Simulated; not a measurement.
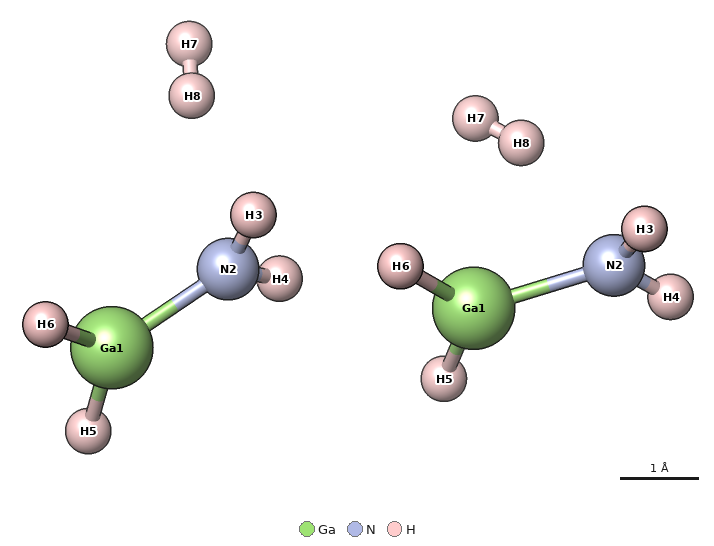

Two geometries of GaNH$_{6}$, drawn at one scale. One is the start of a relaxation, the other its converged end. The picture is a ball-and-stick view, seen from a free direction.

All numbers below come from RKS PBE0-D4/def2-SVP. Set-up: no spin polarisation; force threshold 0.03 eV/Å; at most 50 steps.

Q: Which one is relaxed?

A: The left one is the relaxed one. The run was meant to prepare an end point of a later path (reaction) calculation, from a guessed geometry; whether the relaxed structure still is that end point isn't judged here. The atom that moves furthest after the best rigid fit is H7 (1.37 Å). Largest moves by element: H 1.37 Å, Ga 0.58 Å, N 0.37 Å. Some distances before and after: Ga1–N2 1.884 → 1.815 Å, H7–H8 0.722 → 0.764 Å. Over 17 accepted moves (19 points after the start) the energy falls by 4.63 kcal/mol. The largest force component goes from 1.4 to 0.019 eV/Å. The line search rejected the trial steps at points 3, 17 of the run, counted from 0. The forces were under the threshold at step 12 (counted from 0), but the run went on from there. The run took 63 s on 1 thread of Intel(R) Xeon(R) Platinum 8259CL CPU @ 2.50GHz (Skylake/Cascade Lake), with other jobs on the host, peak memory 0.17 GiB.

Limits of the set-up: the start holds two separate molecules, 2.3 Å apart at their closest, whose relative position is a soft coordinate.
